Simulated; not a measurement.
# NiTe2 (1T (CdI2) bulk type): optical response by level

Aim: the dielectric function of NiTe2 (1T (CdI2) bulk type) in the independent-particle picture, and how it depends on the functional. The runs, in order: optics with PBE on 6×6×4; optics with r2SCAN on 6×6×4.

Program: an electronic-structure code. Level of theory: plane waves, PAW; no local fields, no excitons. These are calculated values, not measurements.

1 further run of the same task is left out (it didn't finish). Runs told in other sessions of the task aren't counted.

## Step 1: The system as given

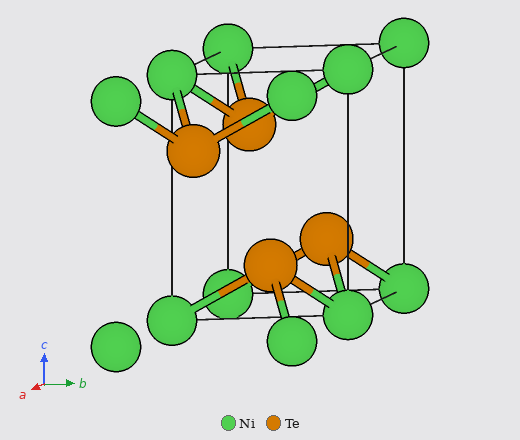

Start, viewed slightly off an axis; nickel green, tellurium orange. 2×1×1 cells are drawn. Atoms on the faces are drawn again on the opposite ones.

Coordinates:

```xyz
3
Lattice="3.8441 0.0000 0.0000 -1.9221 3.3291 0.0000 0.0000 0.0000 5.3129" Properties=species:S:1:pos:R:3 pbc="T T T"
Ni    0.0000    0.0000    0.0000
Te    0.0000    2.2194    1.3030
Te    1.9221    1.1097    4.0098
```

The cell was relaxed beforehand with r2SCAN+rVV10; those runs aren't shown. No spin polarisation is used; should the compound be magnetic, its bands and low-energy spectrum would differ. No run includes spin-orbit coupling, which matters for Te.

## Step 2: Optics, PBE

Contents of input.yaml:

```yaml
crystal:
  lattice:
    - [3.8441491735, 0.0, 0.0]
    - [-1.9220745867, 3.3291308402, 0.0]
    - [0.0, 0.0, 5.3128833838]
  atoms:
    - { symbol: Ni, position: [0.0, 0.0, 0.0] }
    - { symbol: Te, position: [0.3333333333, 0.6666666667, 0.2452616589] }
    - { symbol: Te, position: [0.6666666667, 0.3333333333, 0.7547383411] }
kpoints:
  mp_grid: { grid: [6, 6, 4] }
hamiltonian:
  xc: pbe
scf:
  occupations: { method: fermi_dirac, width: 0.02 }
output:
  optics:
    e_range: [0, 12]
    de: 0.05
    sigma: 0.1
    bands: { spectra_wanted_up_to: 12 }
```

Started as:

```
> dft run input.yaml --threads 4 --pin off --max-ram 3686MiB --backend cpu --events-out ev --progress --plain --runs-dir out
```

The log of the run:

```text
Warning: RAYON_NUM_THREADS=4 ignored (pool sized by the plan → 4); use --threads N
Engine: dft, aarch64-unknown-linux-gnu
Pseudopotentials: kind: paw
Pseudopotential: Ni, paw, valence charge 18, recommended cutoff 420 eV (normal), Ni.paw
Pseudopotential: Te, paw, valence charge 16, recommended cutoff 420 eV (normal), Te.paw
Functional definition: PBE
  parameter kappa = 0.804
  parameter beta = 0.06672455060314922
  exchange = pbe_x(kappa = kappa, mu = beta*pi^2/3)
  correlation = pbe_c(beta = beta)
Crystal: 3 atoms, lattice volume = 67.993 Å³
Basis set: ecut = 420 eV, 1313 PW (Γ)
Bands: 30, of which v1, the nominal top of the filled ones, is band 25 counted from 1 (24 counted from 0)
Symmetry: 12 space group operations
Space group: P-3m1 (ITA 164), of the structure as read, at distance tolerance 4.1e-5 Å
k-points: 24 of 144
Non-local potential: Ni, projectors of the file, l = 0: 3, l = 1: 2, l = 2: 3, l = 3: 1
Non-local potential: Te, projectors of the file, l = 0: 2, l = 1: 2, l = 2: 2, l = 3: 2
PAW form: soft (Blöchl's): semilocal exchange-correlation on the pseudo side does not see the compensation charge
PAW one-centre angular grid: Ni, 590 points (default); XC on 64 Gauss nodes
PAW one-centre angular grid: Te, 590 points (default); XC on 64 Gauss nodes
Initial density: superposition of atomic densities (neutral atoms: chi_scale 0, normalization atom), corrected by the library's trained network
Initial wavefunctions: pseudopotential atomic-orbital guess
Functional: x = pbe(κ = 0.804, μ = 0.2195149727645171), c = pbe(β = 0.06672455060314922)
SCF iter   1: F=—  HF=-19800.282719 eV  |F-HF|=—  |Δ(HF+E_count)|=         —  Δρ=3.53e-3  dr2=5.78e-3  ethr=1.77e-3  ⟨swp⟩=7.0  Hψ=3185  notcnv=0
preconditioner: auto → LDOS  [insulator: Δε(μ)=0.175 eV  Ē_g=8.297 eV  σ=0.020 eV  W_gap=0.61  n_scr=22 (ndim 8)  ℏωp=21.1 eV  f_vac=0.014  D(μ)=3.83/eV (n_scr^D=34)  ε∞_Penn≈7.5  β→1.0]
SCF iter   2: F=—  HF=-19800.282683 eV  |F-HF|=—  |Δ(HF+E_count)|=   3.60e-5  Δρ=1.83e-3  dr2=1.78e-3  ethr=1.16e-5  ⟨swp⟩=2.0  Hψ=1361  notcnv=0  defer=15
SCF iter   3: F=—  HF=-19800.282668 eV  |F-HF|=—  |Δ(HF+E_count)|=   1.54e-5  Δρ=7.66e-4  dr2=4.88e-4  ethr=3.56e-6  ⟨swp⟩=2.0  Hψ=799  notcnv=0  defer=15
SCF iter   4: F=—  HF=-19800.282634 eV  |F-HF|=—  |Δ(HF+E_count)|=   3.43e-5  Δρ=7.92e-4  dr2=3.00e-4  ethr=9.76e-7  ⟨swp⟩=2.2  Hψ=999  notcnv=0  defer=15
SCF iter   5: F=—  HF=-19800.282600 eV  |F-HF|=—  |Δ(HF+E_count)|=   3.40e-5  Δρ=1.89e-4  dr2=1.29e-5  ethr=6.01e-7  ⟨swp⟩=2.0  Hψ=836  notcnv=0  defer=15
SCF iter   6: F=—  HF=-19800.282607 eV  |F-HF|=—  |Δ(HF+E_count)|=   7.48e-6  Δρ=2.89e-5  dr2=3.45e-7  ethr=2.58e-8  ⟨swp⟩=2.0  Hψ=961  notcnv=0  defer=15
SCF iter   7: F=—  HF=-19800.282610 eV  |F-HF|=—  |Δ(HF+E_count)|=   3.30e-6  Δρ=8.40e-6  dr2=4.99e-8  ethr=6.90e-10  ⟨swp⟩=2.0  Hψ=1211  notcnv=0  defer=15
SCF iter   8: F=—  HF=-19800.282610 eV  |F-HF|=—  |Δ(HF+E_count)|=   2.61e-8  Δρ=1.52e-5  dr2=1.43e-7  ethr=9.99e-11  ⟨swp⟩=2.0  Hψ=1207  notcnv=0  defer=15  recentre
SCF iter   9: F=—  HF=-19800.282610 eV  |F-HF|=—  |Δ(HF+E_count)|=   1.12e-8  Δρ=1.69e-6  dr2=1.66e-9  ethr=9.99e-11  ⟨swp⟩=2.8  Hψ=1140  notcnv=0  defer=15
SCF iter  10: F=—  HF=-19800.282610 eV  |F-HF|=—  |Δ(HF+E_count)|=  8.80e-10  Δρ=3.61e-7  dr2=1.22e-10  ethr=3.31e-12  ⟨swp⟩=3.0  Hψ=1254  notcnv=0  defer=15
SCF iter  11: F=—  HF=-19800.282610 eV  |F-HF|=—  |Δ(HF+E_count)|=  2.18e-11  Δρ=2.83e-7  dr2=4.29e-11  ethr=1.00e-12  ⟨swp⟩=1.0  Hψ=705  notcnv=0  defer=15
SCF iter  12: F=-19800.282610 eV  HF=-19800.282610 eV  |F-HF|=7.28e-12  |Δ(HF+E_count)|=  7.28e-12  Δρ=2.50e-8  dr2=2.38e-13  ethr=1.00e-12  ⟨swp⟩=4.1  Hψ=2034  notcnv=0
SCF 1 converged in 12 iterations: F = -19800.282610 eV  dr2 = 2.38e-13
NSCF: frozen V_eff on 24 k-points
Optics k sum: 0 of 24 k-points
[...]
output.optics: what the bands over the 48 summed would add to eps1, eps2 and the energy-loss function is held between a lower and an upper bound (8 Lanczos steps). eps1, eps2 and their loss function (loss_summed_bands) are given on every row as the summed bands alone make them. Along an axis, on a row where the two bounds hold the loss function to about 1 % of the greater of itself and 0.5 % of |1/eps|, its cell (loss_completed) is given, with the completed eps1 and eps2 that it is formed of (a cell that is left empty reads nan in the table and null in the record). The two bounds hold it so along every axis on all 240 rows up to 12.000 eV. The run works to bound the rows up to 12.000 eV and no higher ones: a peak of the loss function over that energy may be left empty with no warning. To have the run work for it, set output.optics.bands.spectra_wanted_up_to to a higher energy. perfect_screening_sum, loss_f_sum_n_eff and, beside carriers, perfect_screening_limit are those of loss_summed_bands: over the bounded function the two sums would run over rows that are not all bounded, and lack what the bands left out lay past the top of the energy grid. Bounded is said of the bands left out alone, which are those that the basis at basis.ecutwfc holds: it says nothing of that cutoff, of the k-point mesh, of what the sum inside its cells errs by (eps2_relative_error), of the factors of all_electron_strengths, nor of how far the SCF is converged. The bands left out are taken at the k-points, and what their mean over the points' cells stands off that by is in neither bound: the run's estimate of it, which the test of a row counts in, is 0.04 % of |eps| at the most among the values given; where the mean stood off by over 0.5 % the points' spread read 0.1 to 3 times that
SCF converged after 12 iterations
Free energy (F): -19800.282610 eV
Harris-Foulkes:  -19800.282610 eV  (|F-HF|=7.28e-12)
Internal energy: -19800.277864 eV  (E = F + TS)
E sigma→0 (E₀):  -19800.280237 eV
Entropy (-TS):   -0.004746 eV (-1.582 meV/atom)
Fermi energy:    12.426852 eV
--- Per-component energies (eV) ---
  E_band       = -814.308709
  E_kinetic    = 646.422417
  E_local      = -7084.663294  (includes V_loc(G=0)·N_el)
  E_nonlocal   = 17.392000
  E_hartree    = 3607.862315
  E_xc         = -334.167282
  E_vxc        = -318.782502  (∫ρ·V_xc dr)
  E_paw        = -10957.316013  (= ΣΔE_a)
  E_vpaw       = -1290.402089  (= ΣTr[D̂ρ^β])
  E_aug_tail   = 0.000167  (compensation charges beyond the density's cutoff)
  E_ewald      = -5695.808174
  E_smearing   = -0.004746  (= −TS)
  E_closure    = 0.000000  (closes the sum)
  Σ components = -19800.282610   (vs F -19800.282610, Δ=0.00e0)
--- Band table (eV; the first three rows and the last of 24) ---
  k-point 0: bands = ["-91.1282", "-51.5523", "-51.5523", "-51.5040", "-24.8945", "-24.8945", "-24.8925", "-24.8901", "-24.8731", "-24.8731", "-24.8589", "-24.8589", "-24.8572", "-24.8572", "-1.4394", "1.8846", "6.2885", "8.7226", "8.7226", "10.1991", "10.1991", "10.6876", "12.6742", "12.6742", "13.4062", "13.4062", "14.6427", "16.0536", "17.9539", "18.8235"]
  k-point 1: bands = ["-91.1282", "-51.5523", "-51.5523", "-51.5040", "-24.8922", "-24.8921", "-24.8921", "-24.8903", "-24.8773", "-24.8773", "-24.8591", "-24.8591", "-24.8553", "-24.8553", "-1.1778", "1.1099", "7.4953", "8.7676", "8.7676", "10.1922", "10.1922", "10.6896", "12.3873", "12.3873", "13.2816", "13.7729", "13.7729", "16.3858", "18.2675", "18.2675"]
  k-point 2: bands = ["-91.1282", "-51.5523", "-51.5523", "-51.5040", "-24.8918", "-24.8906", "-24.8861", "-24.8861", "-24.8849", "-24.8849", "-24.8587", "-24.8587", "-24.8542", "-24.8542", "-0.7015", "0.2532", "8.8145", "8.8145", "9.1316", "10.1863", "10.1863", "10.6394", "11.5995", "12.1888", "12.1888", "14.0679", "14.0679", "16.9959", "17.8364", "17.8364"]
  k-point 23: bands = ["-91.1282", "-51.5528", "-51.5528", "-51.5039", "-24.8956", "-24.8956", "-24.8883", "-24.8822", "-24.8766", "-24.8766", "-24.8559", "-24.8544", "-24.8544", "-24.8527", "1.2537", "1.2537", "6.9343", "6.9343", "7.1448", "8.5732", "9.8434", "9.8434", "10.3386", "10.6307", "10.6307", "14.4437", "14.4437", "19.1685", "19.1685", "19.5578"]
```

Run time: 2.4 min. Hardware: 4 threads of Arm Neoverse V1, shared host; peak memory 0.89 GiB.

optics.tsv begins:

```
# eps2_relative_error = 0.0021
# drude_weight_relative_error = 0.0150
# drude_damping_ev = 0e0
# drude_plasma_energy_squared_ev2(xx yy zz xy xz yz) = 26.925272 26.925272 23.764456 -0.000000 -0.000000 0.000000
# drude_plasma_energy_ev(xx yy zz) = 5.188957 5.188957 4.874880
# f_sum_n_eff(xx yy zz) = 21.720379 21.720379 21.364413 of n_electrons = 50.000000
# n_bands = 48
# n_bands_set_by = photon_energy
# valid_up_to_ev = 18.618738
```

The dielectric function from optics.tsv (yy equals xx), one row in 8 (narrow peaks fall between the rows):

```tsv
E (eV)	ε₂ xx	ε₂ zz	ε₁ xx	ε₁ zz
0.05	34.66	29.28	-10607.00	-9378.50
0.45	92.47	51.60	-92.46	-81.77
0.85	49.21	35.00	-22.21	-10.94
1.25	37.25	38.62	-18.84	3.94
1.65	26.93	37.01	-16.85	-9.43
2.05	13.89	19.29	-15.91	-15.60
2.45	9.23	11.53	-8.64	-6.36
2.85	7.08	10.75	-4.70	-0.36
3.25	6.94	14.70	-3.84	-7.47
3.65	5.79	8.92	-1.06	-4.02
4.05	6.36	9.16	-1.04	-4.82
4.45	6.19	6.69	0.23	-4.83
4.85	6.19	5.46	0.32	-3.77
5.25	6.67	3.48	-0.01	-2.45
5.65	5.62	4.15	0.63	-1.17
6.05	7.41	4.48	0.23	-1.21
6.45	6.18	3.77	-1.85	-1.09
6.85	5.11	3.98	-1.63	-0.51
7.25	4.60	3.79	-0.94	-0.13
7.65	4.87	4.57	-0.68	-0.62
8.05	5.54	4.43	-1.29	-1.06
8.45	4.74	3.69	-2.23	-1.15
8.85	3.63	3.87	-1.98	-1.29
9.25	3.71	3.53	-1.83	-1.68
9.65	3.43	2.90	-2.20	-1.54
10.05	2.74	2.67	-2.30	-1.52
10.45	2.13	2.31	-2.05	-1.51
10.85	1.93	2.15	-1.70	-1.34
11.25	1.72	1.94	-1.56	-1.33
11.65	1.59	1.70	-1.31	-1.15
```

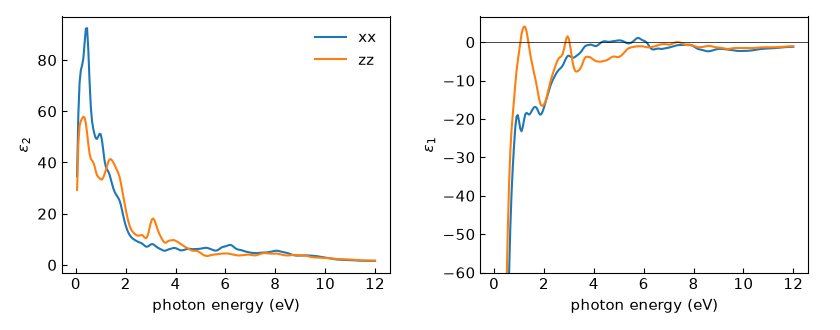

Imaginary (left) and real part (right) of the dielectric function. The free carriers drive ε₁ far below the frame at low energy.

Tallest peaks of ε₂ (mean of the periodic axes): 80.0 at 0.40 eV, 45.5 at 0.95 eV, 37.7 at 1.30 eV. The bands are partly filled, so the low end hangs on the mesh and the damping.

[end of part 1 of 2]
